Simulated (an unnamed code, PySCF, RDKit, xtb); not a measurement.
**Which structure has the formula SiNH2ClO?**

Only the formula SiNH2ClO is given. Aim: find the structure of lowest free energy at 298.15 K, then its properties.

The funnel: GFN2-xTB relaxations, single points with a density functional, relaxations at B3LYP-D3(BJ)/def2-SVP, harmonic vibrations, and a last energy at a higher level. All values are calculated.

7 further runs of the same task are left out: 7 set aside as unsound or not needed.

### 1 Possible bonding patterns

All bonding patterns within simple valence rules are listed by program: one Lewis structure each, at most two rings and one unusual centre or charged pair. O–O, O–halogen and N–halogen bonds and N–N–N chains are not drawn. That gives 19 candidates.

c107 O/N=[SiH]/Cl; c187 Cl[si-]1[nH][oH+]1; c347 [NH-]/[O+]=[SiH]/Cl; c352 ON[Si]Cl; c402 O=N[SiH2]Cl; c414 O/N=[SiH]\Cl; c423 Cl[Si-]1[NH2+]O1; c471 N=[Si](O)Cl; c513 [NH-]/[O+]=[SiH]\Cl; c554 NO[Si]Cl (triplet); c660 N[Si](=O)Cl; c669 [O-]/[NH+]=[SiH]/Cl; c679 [N-]=[O+][SiH2]Cl; c696 NO[Si]Cl; c727 [O-][NH2+][Si]Cl (triplet); c733 [O-][NH2+][Si]Cl; c863 Cl[Si@@H]1NO1; c988 [O-]/[NH+]=[SiH]\Cl; c999 ON[Si]Cl (triplet).

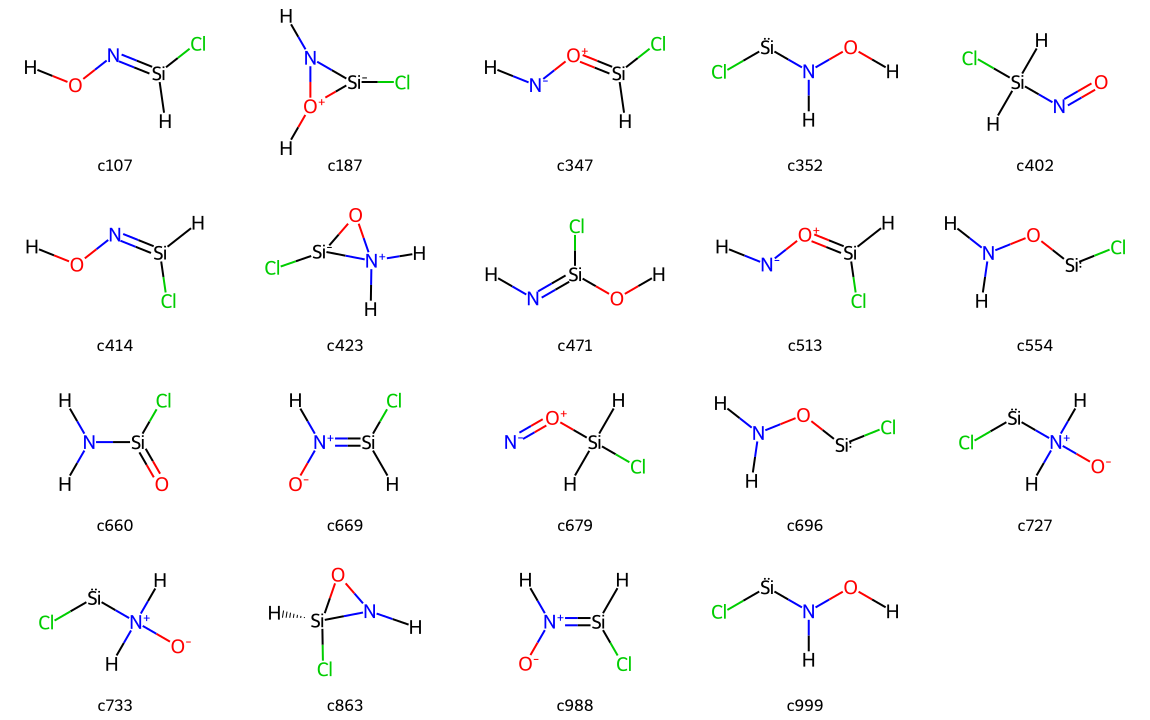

Structural formulas of the candidates.

Candidates are built by distance geometry, with a force field where one applies, in up to four conformers (letters a to d). 8 starts with atoms placed at random are added, to find patterns that the rules miss.

### 2 Search with GFN2-xTB

All 31 starts are relaxed the same way. One of them, c603 (atoms placed at random), in full:

Contents of start.xyz:

```xyz
6
c603
Cl     1.162630    -0.994970     1.157140
N      0.139780     1.256630     1.574740
O     -1.570110    -0.840370    -0.911850
Si    -1.273330     0.470620     0.505530
H      1.444280    -1.497780    -0.421170
H     -0.765040    -1.028600    -0.847240
```

Launch:

```sh
xtb start.xyz --gfn 2 --opt
```

Standard output, cut to the lines that bear on the results:

```text
* xtb version 6.7.1
[...]
          :  # basis functions                  30          :
[...]
          :  # electrons                        24          :
[...]
          :  Hamiltonian                  GFN2-xTB          :
[...]
          :  net charge                          0          :
          :  unpaired electrons                  0          :
[...]
   *** convergence criteria satisfied after 24 iterations ***
[...]
   *** GEOMETRY OPTIMIZATION CONVERGED AFTER 57 ITERATIONS ***
[...]
   *** convergence criteria satisfied after 3 iterations ***
[...]
         ::                     SUMMARY                     ::
         :::::::::::::::::::::::::::::::::::::::::::::::::::::
         :: total energy             -14.271532888840 Eh    ::
         :: gradient norm              0.000795641039 Eh/a0 ::
         :: HOMO-LUMO gap              4.646770303223 eV    ::
         ::.................................................::
         :: SCC energy               -14.372677824223 Eh    ::
         :: -> isotropic ES            0.045698853264 Eh    ::
         :: -> anisotropic ES          0.009816555784 Eh    ::
         :: -> anisotropic XC         -0.037137379387 Eh    ::
         :: -> dispersion             -0.002619325404 Eh    ::
         :: repulsion energy           0.101144935383 Eh    ::
         :: add. restraining           0.000000000000 Eh    ::
         :: total charge               0.000000000000 e     ::
         :::::::::::::::::::::::::::::::::::::::::::::::::::::
[...]
        12        2.0000           -0.3443587              -9.3705 (HOMO)
        13                         -0.1735930              -4.7237 (LUMO)
[...]
     #   Z          covCN         q      C6AA      α(0)
     1  17 Cl       0.845    -0.325   109.529    16.010
     2   7 N        0.822    -0.333    29.126     7.856
     3   8 O        1.576    -0.357    20.084     6.047
     4  14 Si       1.594     0.359   188.403    29.211
     5   1 H        0.844     0.342     0.601     1.215
     6   1 H        0.807     0.314     0.681     1.296
[...]
     #   Z sym  total        # sym  WBO       # sym  WBO       # sym  WBO
 ---------------------------------------------------------------------------
     1  17 Cl   0.917 --     5 H    0.882
     2   7 N    3.030 --     4 Si   2.918
     3   8 O    2.375 --     4 Si   1.431     6 H    0.839
     4  14 Si   4.374 --     2 N    2.918     3 O    1.431
     5   1 H    0.883 --     1 Cl   0.882
     6   1 H    0.902 --     3 O    0.839
 ---------------------------------------------------------------------------
[...]
molecular dipole:
                 x           y           z       tot (Debye)
 q only:        0.875      -0.844      -0.822
   full:        1.964      -2.479      -0.871       8.337
molecular quadrupole (traceless):
[...]
          | TOTAL ENERGY              -14.271532888840 Eh   |
          | GRADIENT NORM               0.000795641039 Eh/α |
          | HOMO-LUMO GAP               4.646770303223 eV   |
           -------------------------------------------------
[...]
```

### 3 Distinct minima at GFN2-xTB

31 of the 31 relaxations converged; 6 ended on a minimum already found. 25 distinct structures remain, the lowest 22 here:

| label | start | SMILES after | spin | energy (kcal/mol) | note |
| --- | --- | --- | --- | --- | --- |
| c660a | drawn | N[Si](=O)Cl | singlet | 0.0 |  |
| c471a | drawn | N=[Si](O)Cl | singlet | 23.5 |  |
| c463 | random | Cl.N=[Si]=O | singlet | 38.4 | fell apart |
| c219 | random | Cl.N=[Si]=O | singlet | 38.8 | fell apart |
| c863a | drawn and random | Cl[Si@@H]1NO1 | singlet | 67.5 |  |
| c107a | drawn | O/N=[SiH]/Cl | singlet | 78.0 |  |
| c389 | random and drawn | NO[Si]Cl | singlet | 79.4 |  |
| c603 | random | Cl.N#[Si]O | singlet | 79.9 | fell apart |
| c087 | random | O/N=[SiH]\Cl | singlet | 80.4 |  |
| c696a | drawn | NO[Si]Cl | singlet | 82.8 |  |
| c217 | random | O/N=[SiH]\Cl | singlet | 84.4 |  |
| c414a | drawn | O/N=[SiH]\Cl | singlet | 84.5 |  |
| c187a | drawn | ON[Si]Cl | singlet | 91.3 | bonds changed |
| c352a | drawn | ON[Si]Cl | singlet | 91.9 |  |
| c513a | drawn | [NH-]/[O+]=[SiH]\Cl | singlet | 103.3 |  |
| c347a | drawn | [NH-]/[O+]=[SiH]/Cl | singlet | 104.4 |  |
| c988a | drawn | [O-]/[NH+]=[SiH]\Cl | singlet | 105.5 |  |
| c554a | drawn | N[Si](=O)Cl | triplet | 106.1 | bonds changed |
| c669a | drawn | [O-]/[NH+]=[SiH]/Cl | singlet | 106.6 |  |
| c402a | drawn | O=N[SiH2]Cl | singlet | 111.7 |  |
| c679a | drawn | [N-]=[O+][SiH2]Cl | singlet | 124.9 |  |
| c720 | random | [ClH].[OH][N][Si] ‡ | singlet | 125.3 | H-bridged |

‡ marks the bonded skeleton alone, with all bonds drawn single: no Lewis structure was assigned that passes a check against the bond lengths.

GFN2-xTB has no spin polarisation, so it can't rank spin states and is rough for open shells.

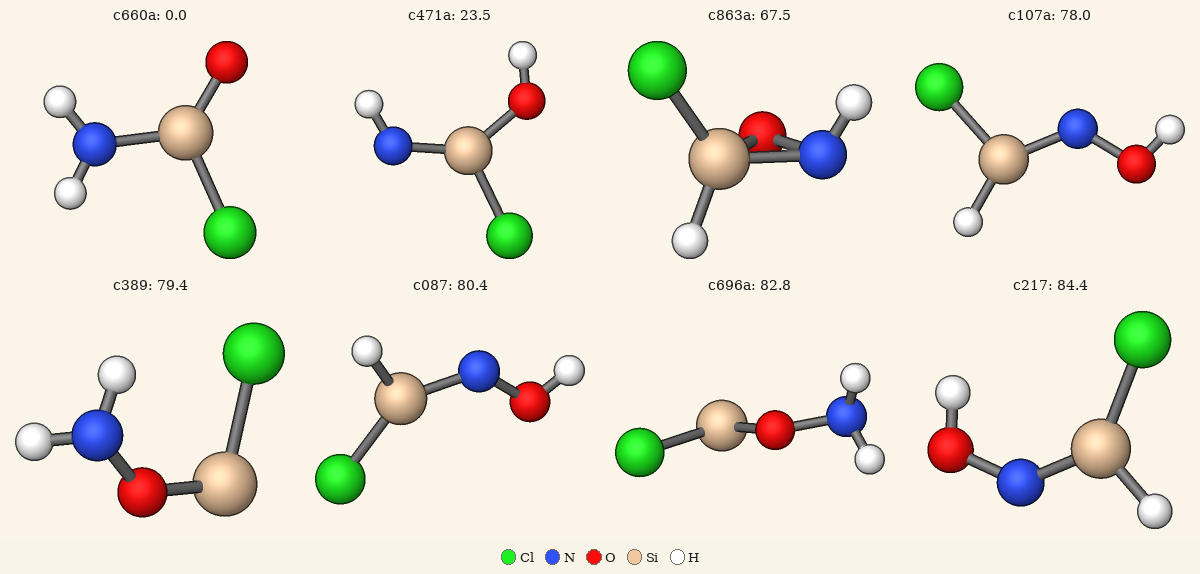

The 8 lowest minima that did not fall apart, with their GFN2-xTB energies in kcal/mol.

### 4 Screening with a density functional

A choice of the minima (the low ones first, few conformers of a pattern, up to a cap) and the lowest that fell apart get a single point at r2SCAN-D4/def2-SVP on the tight-binding geometry, and one at HF/STO-3G for comparison. The lowest singlets are also tried as triplets at the same geometry (label ending in t). The first, c660a:

Contents of input.yaml:

```yaml
crystal:
  periodic: [false, false, false]
  atoms:
    - {symbol: Cl, position_ang: [-0.865194, -0.453318, 0.166160]}
    - {symbol: "N", position_ang: [-2.196820, 1.578752, 1.858387]}
    - {symbol: O, position_ang: [-1.917270, 2.270658, -0.917162]}
    - {symbol: Si, position_ang: [-1.731799, 1.339722, 0.248892]}
    - {symbol: H, position_ang: [-2.043415, 0.913108, 2.597495]}
    - {symbol: H, position_ang: [-2.661069, 2.417001, 2.161602]}
basis:
  gaussian: {orbitals: def2-SVP}
total_charge: 0
hamiltonian: {xc: r2scan, dispersion: d4}
scf: {lower_state_search: off}
```

Launch:

```sh
dft run input.yaml --threads 1 --pin off --max-ram 2610MiB --events-out events.jsonl --progress --plain --runs-dir runs
```

Standard output, cut to the lines that bear on the results:

```text
Warning: RAYON_NUM_THREADS=1 ignored (pool sized by the plan → 1); use --threads N
Functional definition: r2SCAN
  name "r2SCAN"
[...]
822 factors; their error is unknown
[...]
mean field -23959.66318325 eV, -880.5013815414 hartree, gradient 5.5e-6 eV, S^2 0.000000; 0 other end points of the search recorded, 0 dependent functions left out
reference -23959.66319033 eV, -880.5013818016 hartree; 24, 24 occupied and 50, 50 virtual orbitals, 822 factors
Total energy: -23959.69564621 eV, -880.5025745332 hartree
Checks for a lower state left out: stability, starts, cluster_reference, orbital_swaps, neighbouring_geometries, increment
```

Run time: 3.6 s. Hardware: 1 thread of Intel Xeon at 2.50GHz (Skylake/Cascade Lake), shared host.

Relative energies in kcal/mol, each column from its lowest structure that stays in one piece:

| label | SMILES | spin | GFN2-xTB | HF/STO-3G | r2SCAN-D4/def2-SVP |
| --- | --- | --- | --- | --- | --- |
| c660a | N[Si](=O)Cl | singlet | 0.0 | 0.0 | 0.0 |
| c471a | N=[Si](O)Cl | singlet | 23.5 | 24.2 | 19.1 |
| c863a | Cl[Si@@H]1NO1 | singlet | 67.5 | 13.9 | 67.9 |
| c463 | Cl.N=[Si]=O | singlet | 38.4 | 107.8 | 76.8 |
| c107a | O/N=[SiH]/Cl | singlet | 78.0 | 47.7 | 95.2 |
| c471at | N=[Si](O)Cl | triplet | – | – | 121.4 |
| c660at | N[Si](=O)Cl | triplet | – | – | 128.0 |
| c863at | Cl[Si@@H]1NO1 | triplet | – | – | 164.3 |

### 5 Refinement at B3LYP-D3(BJ)/def2-SVP

3 candidates are relaxed at B3LYP-D3(BJ)/def2-SVP (chosen among the lowest in one piece). The first, c660a:

Contents of input.yaml:

```yaml
crystal:
  periodic: [false, false, false]
  atoms:
    - symbol: Cl
      position_ang: [-0.865194, -0.453318, 0.166160]
    - symbol: N
      position_ang: [-2.196820, 1.578752, 1.858387]
    - symbol: O
      position_ang: [-1.917270, 2.270658, -0.917162]
    - symbol: Si
      position_ang: [-1.731799, 1.339722, 0.248892]
    - symbol: H
      position_ang: [-2.043415, 0.913108, 2.597495]
    - symbol: H
      position_ang: [-2.661069, 2.417001, 2.161602]
basis:
  gaussian:
    orbitals: def2-SVP
hamiltonian:
  xc: {name: B3LYP}
  dispersion: d3bj
scf:
  lower_state_search: "off"
relax:
  f_tol: 0.003
```

Launch:

```sh
dft run input.yaml --threads 1 --pin off --max-ram 2610MiB --events-out events.jsonl --progress --plain --runs-dir runs
```

Standard output, cut to the lines that bear on the results:

```text
Warning: RAYON_NUM_THREADS=1 ignored (pool sized by the plan → 1); use --threads N
[...]
Functional definition: B3LYP
  name "B3LYP"
[...]
752 factors; integrals over basis functions are off by at most 2.6e-4 eV
[...]
mean field -23963.64724552 eV, -880.6477931294 hartree, gradient 3.6e-6 eV, S^2 0.000000; 0 other end points of the search recorded, 0 dependent functions left out
[...]
reference -23963.64744611 eV, -880.6478005009 hartree; 24, 24 occupied and 50, 50 virtual orbitals, 752 factors
relax step   1: F+E_penalty+E_count = -23963.90576032 eV  Δ(F+E_penalty+E_count) = +0.000e0 eV  max|allowed force component| = 1.407e0 eV/Å  Δτ_max = 0.0000 Å  (14 SCF iters, accepted)
[...]
relax step   5: F+E_penalty+E_count = -23963.96351819 eV  Δ(F+E_penalty+E_count) = -1.268e-5 eV  max|allowed force component| = 1.875e-2 eV/Å  Δτ_max = 0.0027 Å  (14 SCF iters, accepted)
[...]
relax step   6: F+E_penalty+E_count = -23963.96352734 eV  Δ(F+E_penalty+E_count) = -9.151e-6 eV  max|allowed force component| = 6.712e-4 eV/Å  Δτ_max = 0.0012 Å  (13 SCF iters, accepted)
Total energy: -23963.96372897 eV, -880.6594236815 hartree
Atom 0 at    -0.846072    -0.496436     0.173480 Å, force    -0.000077     0.000178     0.000263 eV/Å
Atom 1 at    -2.198269     1.581279     1.857791 Å, force     0.000226    -0.000489     0.000276 eV/Å
Atom 2 at    -1.928708     2.298616    -0.926241 Å, force     0.000022     0.000001     0.000257 eV/Å
Atom 3 at    -1.737703     1.349117     0.255381 Å, force    -0.000160     0.000211    -0.000671 eV/Å
Atom 4 at    -2.038654     0.903524     2.594908 Å, force    -0.000162     0.000254     0.000123 eV/Å
Atom 5 at    -2.666162     2.429823     2.160056 Å, force     0.000151    -0.000155    -0.000248 eV/Å
Dipole moment:    -0.103154    -0.212971     0.932361 e Å
Checks for a lower state left out: stability, starts, cluster_reference, orbital_swaps, neighbouring_geometries, increment
```

Wall time 30 s (1 thread of Intel Xeon at 2.50GHz (Skylake/Cascade Lake), shared host).

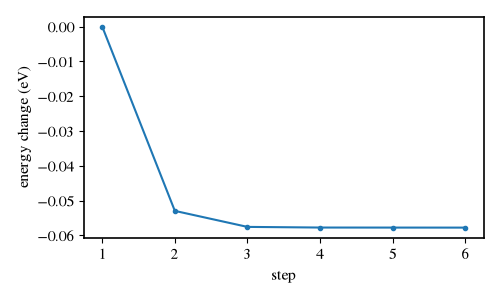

Energy along the run, all evaluated steps.

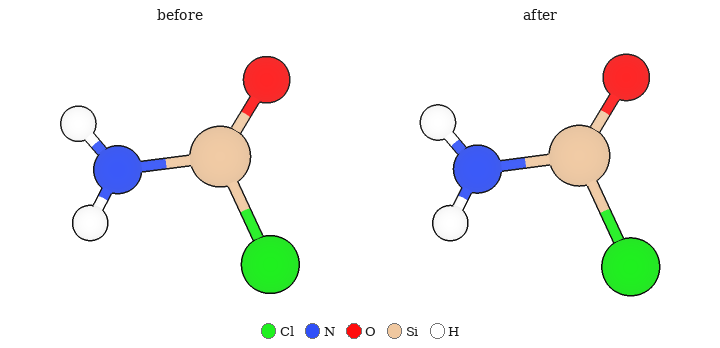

Before and after, at one scale.

After the run. Bond lengths: Cl1–Si4 2.051 Å, N2–Si4 1.683 Å, O3–Si4 1.528 Å, N2–H5 1.014 Å, N2–H6 1.015 Å. Angles: Cl1–Si4–N2 106.3°, Cl1–Si4–O3 125.6°, N2–Si4–O3 128.0°, Si4–N2–H5 123.8°, Si4–N2–H6 121.7°, H5–N2–H6 114.5°.

### 6 Ranking at B3LYP-D3(BJ)/def2-SVP

| label | spin | r2SCAN-D4/def2-SVP (kcal/mol) | B3LYP-D3(BJ)/def2-SVP, relaxed (kcal/mol) | time |
| --- | --- | --- | --- | --- |
| c660a | singlet | 0.0 | 0.0 | 30 s |
| c471a | singlet | 19.1 | 18.7 | 36 s |
| c863a | singlet | 67.9 | 64.9 | 34 s |

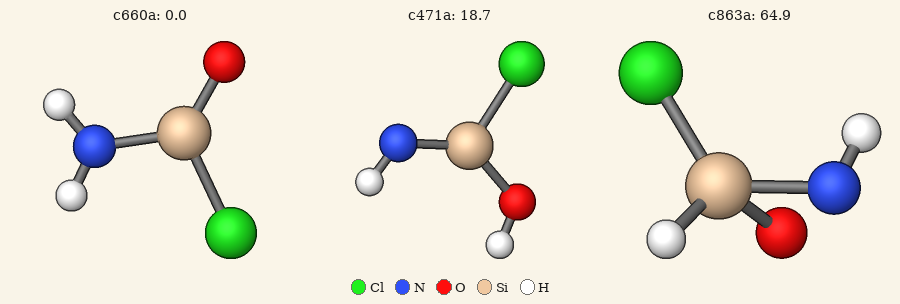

The relaxed structures, with energies at B3LYP-D3(BJ)/def2-SVP in kcal/mol.

### 7 Vibrations and thermal terms

The lowest few in one piece go on as finalists. Harmonic vibrations at B3LYP-D3(BJ)/def2-SVP test each finalist and give the zero-point energy and the thermal terms. The first, c660a:

Contents of input.yaml:

```yaml
crystal:
  periodic: [false, false, false]
  atoms:
    - {symbol: Cl, position_ang: [-0.846072, -0.496436, 0.173480]}
    - {symbol: N, position_ang: [-2.198269, 1.581279, 1.857791]}
    - {symbol: O, position_ang: [-1.928708, 2.298616, -0.926241]}
    - {symbol: Si, position_ang: [-1.737703, 1.349117, 0.255381]}
    - {symbol: H, position_ang: [-2.038654, 0.903524, 2.594908]}
    - {symbol: H, position_ang: [-2.666162, 2.429823, 2.160056]}
basis:
  gaussian:
    orbitals: def2-SVP
hamiltonian:
  xc: {name: B3LYP}
  dispersion: d3bj
scf:
  lower_state_search: off
phonons: {}
```

Launch:

```sh
dft run input.yaml --threads 1 --pin off --max-ram 2610MiB --events-out events.jsonl --progress --plain --runs-dir runs
```

Standard output, cut to the lines that bear on the results:

```text
Warning: RAYON_NUM_THREADS=1 ignored (pool sized by the plan → 1); use --threads N
[... 2 set-up lines as earlier in the session ...]
[...]
752 factors; integrals over basis functions are off by at most 2.8e-4 eV
[...]
mean field -23963.70704268 eV, -880.6499906345 hartree, gradient 4.6e-6 eV, S^2 0.000000; 0 other end points of the search recorded, 0 dependent functions left out
[...]
reference -23963.70724430 eV, -880.6499980438 hartree; 24, 24 occupied and 50, 50 virtual orbitals, 752 factors
[...]
752 factors; integrals over basis functions are off by at most 2.8e-4 eV
mean field -23963.70707007 eV, -880.6499916412 hartree, gradient 1.1e-6 eV, S^2 0.000000; 0 other end points of the search recorded, 0 dependent functions left out
[...]
reference -23963.70727172 eV, -880.6499990515 hartree; 24, 24 occupied and 50, 50 virtual orbitals, 752 factors
[...]
752 factors; integrals over basis functions are off by at most 2.8e-4 eV
[...]
reference -23963.70720124 eV, -880.6499964614 hartree; 24, 24 occupied and 50, 50 virtual orbitals, 752 factors
Total energy: -23963.96372382 eV, -880.6594234923 hartree
Atom 0 at    -0.846072    -0.496436     0.173480 Å, force    -0.000074     0.000169     0.000266 eV/Å
Atom 1 at    -2.198269     1.581279     1.857791 Å, force     0.000228    -0.000475     0.000236 eV/Å
Atom 2 at    -1.928708     2.298616    -0.926241 Å, force     0.000044    -0.000029     0.000217 eV/Å
Atom 3 at    -1.737703     1.349117     0.255381 Å, force    -0.000214     0.000296    -0.000597 eV/Å
Atom 4 at    -2.038654     0.903524     2.594908 Å, force    -0.000140     0.000198     0.000143 eV/Å
Atom 5 at    -2.666162     2.429823     2.160056 Å, force     0.000156    -0.000158    -0.000264 eV/Å
Dipole moment:    -0.103155    -0.212969     0.932362 e Å
Vibrations: 240.16 278.10 311.25 389.77 449.86 527.24 807.48 904.57 1273.45 1514.72 3582.36 3691.05 cm⁻¹, zero-point energy 0.866030 eV
Checks for a lower state left out: stability, starts, cluster_reference, orbital_swaps, neighbouring_geometries, increment
```

Wall time 2.2 min (1 thread of Intel Xeon at 2.50GHz (Skylake/Cascade Lake), shared host).

### 8 Zero-point energy and free-energy terms

At 298.15 K and 1 atm, ideal gas, rigid rotor and harmonic oscillator:

| label | SMILES | spin | point group | lowest mode (cm⁻¹) | zero-point (kcal/mol) | G − E (kcal/mol) |
| --- | --- | --- | --- | --- | --- | --- |
| c660a | N[Si](=O)Cl | singlet | Cs | 240 | 20.0 | 2.0 |
| c471a | N=[Si](O)Cl | singlet | Cs | 254 | 18.9 | 0.9 |
| c863a | Cl[Si@@H]1NO1 | singlet | C1 | 207 | 18.1 | 0.0 |

Chiral structures get −RT ln 2 for their mirror image.

### 9 The final energy

Single points at CCSD(T)/def2-TZVP on the refined geometries decide the order.

c660a, CCSD(T)/def2-TZVP:

Contents of input.yaml:

```yaml
crystal:
  periodic: [false, false, false]
  atoms:
    - symbol: Cl
      position_ang: [-0.846072, -0.496436, 0.173480]
    - symbol: N
      position_ang: [-2.198269, 1.581279, 1.857791]
    - symbol: O
      position_ang: [-1.928708, 2.298616, -0.926241]
    - symbol: Si
      position_ang: [-1.737703, 1.349117, 0.255381]
    - symbol: H
      position_ang: [-2.038654, 0.903524, 2.594908]
    - symbol: H
      position_ang: [-2.666162, 2.429823, 2.160056]
basis:
  gaussian:
    orbitals: def2-TZVP
correlation:
  method: ccsd_t
  frozen_orbitals: {O: 1, "N": 1, Cl: 5, H: 0, Si: 5}
```

Launch:

```sh
dft run input.yaml --threads 1 --pin off --max-ram 2610MiB --events-out events.jsonl --progress --plain --runs-dir runs
```

Standard output, cut to the lines that bear on the results:

```text
Warning: RAYON_NUM_THREADS=1 ignored (pool sized by the plan → 1); use --threads N
Functional definition: HF
  name "HF"
[...]
932 factors; integrals over basis functions are off by at most 1.2e-3 eV
[...]
mean field -23921.26962982 eV, -879.0904444768 hartree, gradient 3.8e-6 eV, S^2 0.000000; 0 other end points of the search recorded, 0 dependent functions left out
12 core orbitals not correlated: weight in the atoms' cores, before any rotation towards them, 1.000 or more for the frozen orbitals, at most 0.000 for the correlated occupied ones
reference -23921.26962982 eV, -879.0904444768 hartree; 12, 12 occupied and 124, 124 virtual orbitals, 932 factors
second order -20.10202905 eV of doubles, -0.00000000 eV of singles
cycle   1  -20.05490981 eV  change    4.7e-2 eV  update   1.2e-1
[...]
cycle  10  -20.66941234 eV  change   -3.0e-6 eV  update   1.4e-5
perturbative correction -0.89862280 eV, -0.0330237788 hartree
Total energy: -23942.83766495 eV, -879.8830551487 hartree
```

Wall time 59 s (1 thread of Intel Xeon at 2.50GHz (Skylake/Cascade Lake), shared host); peak memory 0.92 GiB.

### 10 c471a at CCSD(T)/def2-TZVP

Contents of input.yaml:

```yaml
crystal:
  periodic: [false, false, false]
  atoms:
    - {symbol: Cl, position_ang: [-1.636589, 0.603483, -1.257166]}
    - {symbol: "N", position_ang: [-0.533828, 0.983400, 1.654815]}
    - {symbol: O, position_ang: [-3.279036, 1.850445, 0.812759]}
    - {symbol: Si, position_ang: [-1.768267, 1.204823, 0.679776]}
    - {symbol: H, position_ang: [-0.530182, 1.258678, 2.634181]}
    - {symbol: H, position_ang: [-3.515244, 2.192369, 1.686072]}
basis:
  gaussian:
    orbitals: def2-TZVP
correlation:
  method: ccsd_t
  frozen_orbitals: {O: 1, "N": 1, Cl: 5, H: 0, Si: 5}
```

Launch:

```sh
dft run input.yaml --threads 1 --pin off --max-ram 2610MiB --events-out events.jsonl --progress --plain --runs-dir runs
```

Standard output, cut to the lines that bear on the results:

```text
Warning: RAYON_NUM_THREADS=1 ignored (pool sized by the plan → 1); use --threads N
[... 2 set-up lines as earlier in the session ...]
[...]
936 factors; integrals over basis functions are off by at most 1.2e-3 eV
[...]
mean field -23920.42530252 eV, -879.0594160210 hartree, gradient 3.3e-6 eV, S^2 0.000000; 0 other end points of the search recorded, 0 dependent functions left out
12 core orbitals not correlated: weight in the atoms' cores, before any rotation towards them, 1.000 or more for the frozen orbitals, at most 0.000 for the correlated occupied ones
reference -23920.42530252 eV, -879.0594160210 hartree; 12, 12 occupied and 124, 124 virtual orbitals, 936 factors
second order -20.09086125 eV of doubles, -0.00000000 eV of singles
cycle   1  -20.10947922 eV  change   -1.9e-2 eV  update   1.1e-1
[...]
cycle  10  -20.69399254 eV  change    2.7e-5 eV  update   2.0e-5
perturbative correction -0.90502820 eV, -0.0332591727 hartree
Total energy: -23942.02432326 eV, -879.8531653928 hartree
```

Wall time 61 s (1 thread of Intel Xeon at 2.50GHz (Skylake/Cascade Lake), shared host); peak memory 0.92 GiB.

(Part 1 of 2 ends here.)
